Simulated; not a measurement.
The calculation's input:

```
crystal:
  lattice:
    - [3.6435038117, -0.0036660877, 0.0018873041]
    - [-1.8249268309, 3.1284967506, 0.0508819209]
    - [0.0058769774, 0.1863483764, 11.2594716672]
  atoms:
    - { symbol: Ti, position: [0.3424940764, 0.5743406978, 0.643279906] }
    - { symbol: Ti, position: [0.6747788472, 0.3209903495, 0.3468274761] }
    - { symbol: Ag, position: [0.0097834386, 0.0086190586, 0.0185104277] }
    - { symbol: Sb, position: [0.3163678202, 0.651825517, 0.1725442611] }
    - { symbol: Sb, position: [0.6506463858, 0.2669613266, 0.817256366] }
    - { symbol: Sb, position: [0.0134523046, -0.0406012783, 0.5081577006] }
kpoints:
  mp_grid: { grid: [6, 6, 2] }
hamiltonian:
  xc: pbesol
scf:
  occupations: { method: fermi_dirac, width: 0.05 }
relax:
  f_tol: 0.01
  cell: {}
  max_steps: 120
output:
  write_density: true
  write_potential: true
  elf: true
  volumetric_format: npy
```

Command:

```sh
dft run input.yaml --threads 2 --pin off --max-ram 2211MiB --backend cpu --events-out ev --progress --plain --runs-dir out
```

Below, planes, directions and counts refer to the conventional cell (a = 3.63 Å, b = 3.63 Å, c = 11.37 Å, α = 90.01°, β = 90.00°, γ = 120.00°).

The fields are those of the run's last geometry, not of the input's.

Space group P-3m1 (the run itself found P1); a cell that goes back to a database of computed crystals (as listed there, or changed since), not necessarily the ambient phase; started from the K2NaCl3-164 prototype, which need not be the ambient phase; changed on purpose from its base cell (shaken); computed without spin polarisation.

Level of theory: DFT, PBEsol, plane waves, PAW.

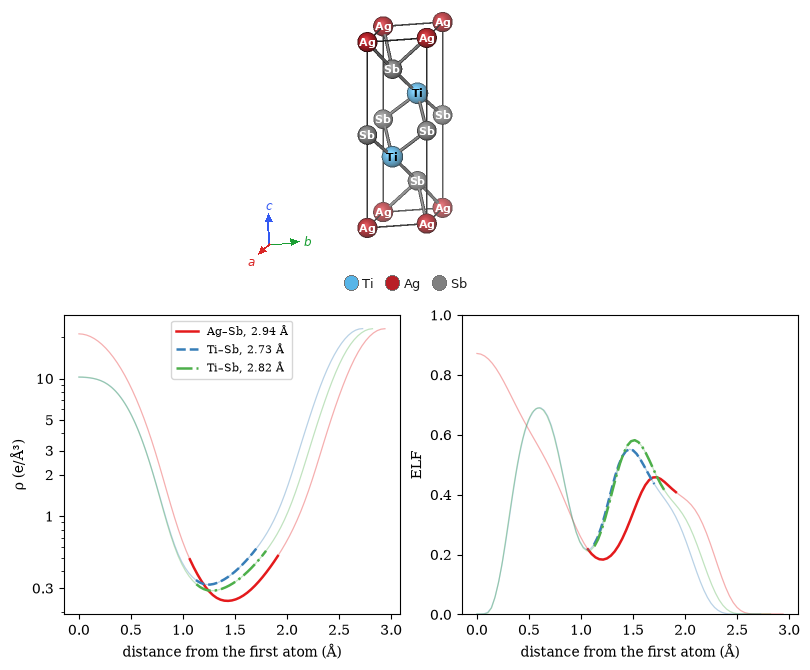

Ti₂AgSb₃. Valence charge density (pseudo) and electron localisation function along straight lines between neighbouring atoms. Thin, pale parts lie inside the atomic spheres. The structure is drawn too.

In a PAW calculation such maps are meaningful between the atoms, not at the nuclei.

### Compare the contacts.

Ag–Sb (2.94 Å): ρ at the midpoint is about 0.24 e/Å³; the ELF is about 0.30 at the midpoint; no shared electron pair shows on this line.
Ti–Sb (2.73 Å): ρ is about 0.34 e/Å³ halfway; the ELF reaches about 0.55 near the midpoint.
Ti–Sb (2.82 Å): the density is about 0.3 e/Å³ at the midpoint; the ELF reaches about 0.60 near the midpoint.

The PBEsol relaxation behind this (6 atoms in its input) took 1.9 min of wall time on 2 threads of Arm Neoverse V1, with a peak memory of 0.54 GiB. The host was shared, and the program was a development build.
